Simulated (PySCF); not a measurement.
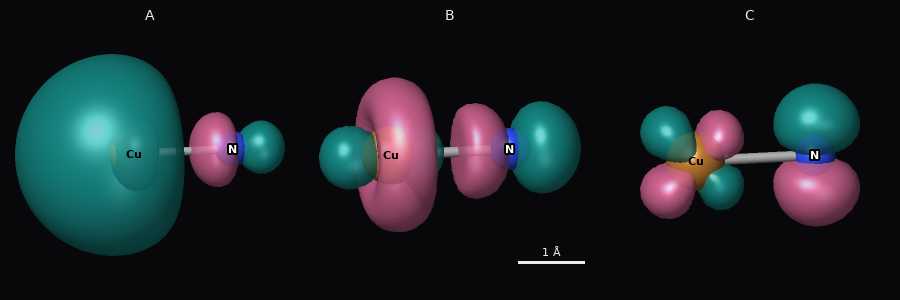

The picture shows: CuN (charge +1, quartet). Three frontier α-spin orbitals, each drawn at the value that holds 80 % of its norm (teal and pink are the two phases), in no order; of a degenerate pair one member is drawn.

All numbers below come from PBE0/def2-TZVPPD, non-relativistic Hamiltonian with scalar-relativistic core potentials where named, at a bond length of 1.879 Å in PySCF.

Question: Label each orbital by symmetry, say whether it is occupied, and order them by energy.

Answer: Orbital C: π, occupied in this spin, −16.13 eV; shared between the atoms (Cu 55 %, N 45 %).
Orbital B: σ, occupied in this spin, −15.91 eV; mainly on Cu (75 %).
Orbital A: σ, empty in this spin, −9.09 eV; mainly on Cu (100 %).
